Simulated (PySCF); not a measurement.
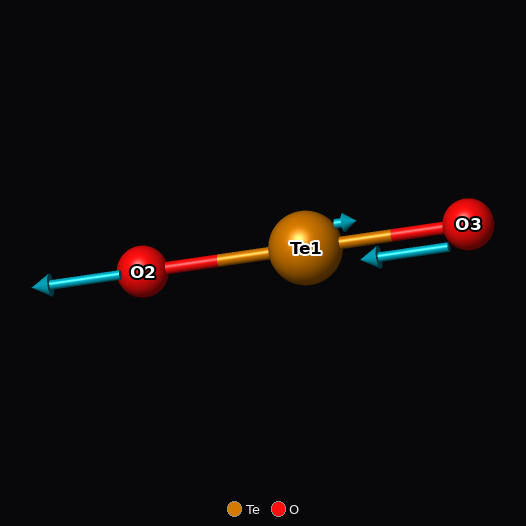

The arrows show one normal mode. State: charge +2, singlet. Harmonic vibrations computed with RKS-based PBE0, Te x2c-TZVPall, O x2c-TZVPall; spin-free X2C-1e, Gaussian nucleus; density fitting (PySCF 2.14.0) at a stationary point of the same level.

Describe the motion.

Mostly out-of-phase stretching of 2 O–Te bonds.

At what wavenumber does it lie?

953 cm⁻¹, symmetry σu+ in D∞h, infrared intensity 4.4 km/mol; it is mode 4 of 4 counted from the lowest.

Cost: the PySCF run behind this (3 atoms in its input) took 30 s of wall time on 4 threads (processor not recorded).
